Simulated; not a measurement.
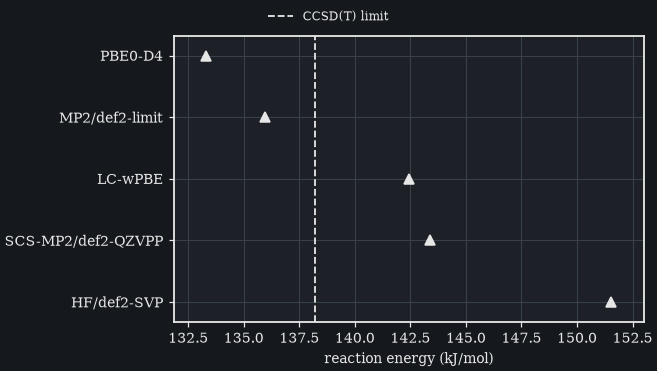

Electronic reaction energy of SiNH₂Cl₂F (N[Si](F)(Cl)Cl) + CH₄ (C) → CH₅Cl₂NSi (C[Si](N)(Cl)Cl) + HF (F) (SMILES in brackets) at several levels (functionals in def2-TZVPP unless a basis is named), isolated molecules at PBE0-D4 triple-zeta geometries, minima by their frequencies, no zero-point or thermal terms. The line is frozen-core CCSD(T) at the basis limit (MP2 extrapolated from triple and quadruple zeta, plus CCSD(T) less MP2 in a smaller set). No dispersion term is added to LC-wPBE. The distance of SCS-MP2/def2-QZVPP and HF/def2-SVP to the limit includes basis error.

Question: What do zero-point energy and temperature add?

Answer: Zero-point change −2.9 kJ/mol; at 298.15 K and 1 bar the CCSD(T) limit plus thermal terms gives an enthalpy of reaction of 136.3 and a free energy of 135.8 kJ/mol (harmonic PBE0-D4 modes, ideal gas).

Question: What range do the values span, the line included?

Answer: From 133.3 kJ/mol (PBE0-D4) to 151.5 kJ/mol (HF/def2-SVP).
